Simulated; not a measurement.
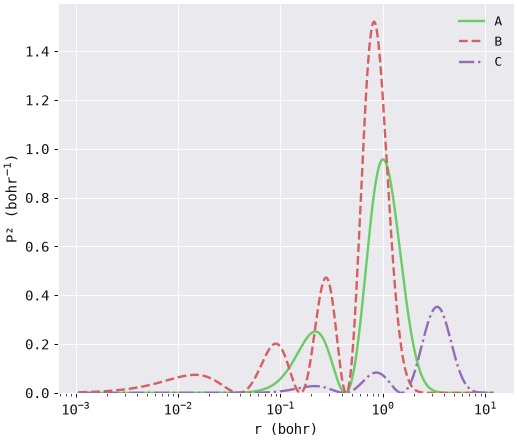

System: Ag³⁺ (Z = 47, 44 electrons), configuration [Kr] 4d7.5 5d0.5 (4d: 5 up, 2.5 down, 5d: 0.5 up, 0 down). Theory: scalar-relativistic Kohn-Sham, SOGGA, spin-polarised, spherical densities, point nucleus (computed with the in-house radial solver).

The plot shows the radial probability densities P² of 4d up, 4s up and 5d up.

Q: Which curve belongs to which orbital?

Answer: A is 4d up; B is 4s up; C is 5d up. 4s up: outer maximum at 0.821 bohr, ⟨r⟩ = 0.904 bohr, 3 nodes, eigenvalue −139.0 eV; 4d up: outer maximum at 1.01 bohr, ⟨r⟩ = 1.22 bohr, 1 node, eigenvalue −48.5 eV; 5d up: outer maximum at 3.40 bohr, ⟨r⟩ = 3.72 bohr, 2 nodes, eigenvalue −15.7 eV.

Time and hardware: the run behind this took 0.3 s of wall time on one thread (processor not recorded).
